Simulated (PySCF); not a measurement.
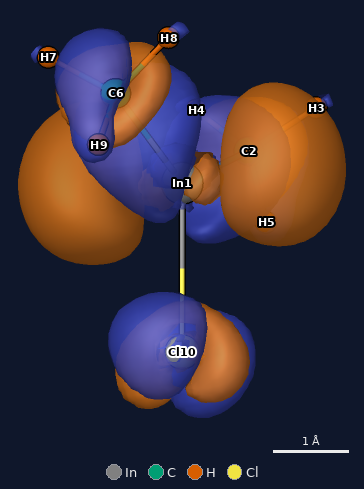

*InMe2Cl (C₂H₆ClIn). Dual descriptor f⁺ − f⁻ at ±0.02 e/Å³ (orange positive, blue negative).*

Computed with PySCF, B3LYP/def2-SVPD, geometry: GFN2-xTB. Core potentials replace the inner electrons of In; spin–orbit coupling isn't included. No frequency check shows the geometry to be a minimum. GFN2-xTB bond lengths at metals and heavier atoms can be off by up to 0.1 Å and shapes distorted, which carries into these values.

Q: Which atoms come out as electrophilic, and which as nucleophilic?

A: Electrophilic (positive): In1 (+0.41). Nucleophilic (negative): Cl10 (−0.11) and C2 and C6 (−0.10). f⁻ (Hirshfeld-condensed) is largest on Cl10 (0.24), In1 (0.17) and C2 and C6 (0.13 each); the vertical ionisation energy is 9.28 eV (the stability of the cation's solution wasn't checked). f⁺ (Hirshfeld-condensed) is largest on In1 (0.57); the vertical electron affinity is −0.20 eV (the stability of the anion's solution wasn't checked; negative: at this level and geometry the extra electron isn't bound, and the finite basis holds it).

The PySCF run took 100 s on 1 thread of Arm Neoverse V2, with other jobs on the host, peak memory 0.71 GiB.
